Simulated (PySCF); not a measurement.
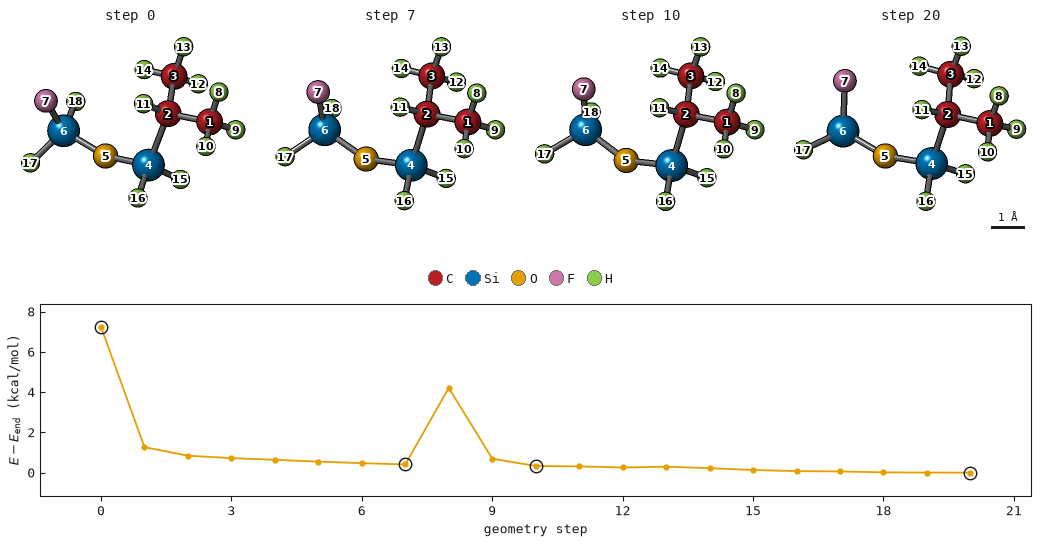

Frames of a relaxation of C$_{3}$H$_{11}$FOSi$_{2}$, marked on the history of the run. A ball-and-stick model, seen at a tilt.

The start comes from GFN2-xTB. Its atoms were then displaced at random by about 0.01 Å.

Level of theory: PBE0-D3(BJ)/def2-SVP geometry optimisation, gas phase in PySCF 2.14.0, density-fitted response routines. 

**What happens along the run?**

Over 20 geometry steps the energy falls by 7.24 kcal/mol. F7 moves most after the best rigid fit: 1.17 Å. Largest moves by element: F 1.17 Å, H 1.14 Å, C 0.19 Å, Si 0.12 Å, O 0.03 Å. Near-neighbour distances that change, for instance: Si4–O5 1.593 → 1.667 Å, C2–Si4 1.931 → 1.882 Å, Si4–H16 1.449 → 1.494 Å, Si6–H17 1.452 → 1.484 Å. Bond angles that change, for instance: H17–Si6–H18 119.3° → 112.8°, H15–Si4–H16 113.2° → 109.2°, O5–Si6–H17 107.3° → 110.1°. Among other motions, groups turn about O5–Si6 by about 35°. Cost: 4.4 min on 1 thread of Arm Neoverse V1, on a shared host. From step 0 to 7: F7 moves most (0.47 Å), energy −6.83 kcal/mol. From step 7 to 10: F7 moves most (0.21 Å), energy −0.08 kcal/mol. From step 10 to 20: F7 moves most (0.74 Å), energy −0.33 kcal/mol.

```tsv
step	E − E(0), kcal/mol
0	0.00
1	-5.97
2	-6.39
3	-6.51
4	-6.60
5	-6.69
6	-6.76
7	-6.83
8	-3.02
9	-6.54
10	-6.90
11	-6.92
12	-6.98
13	-6.94
14	-7.01
15	-7.10
16	-7.16
17	-7.17
18	-7.22
19	-7.23
20	-7.24
```
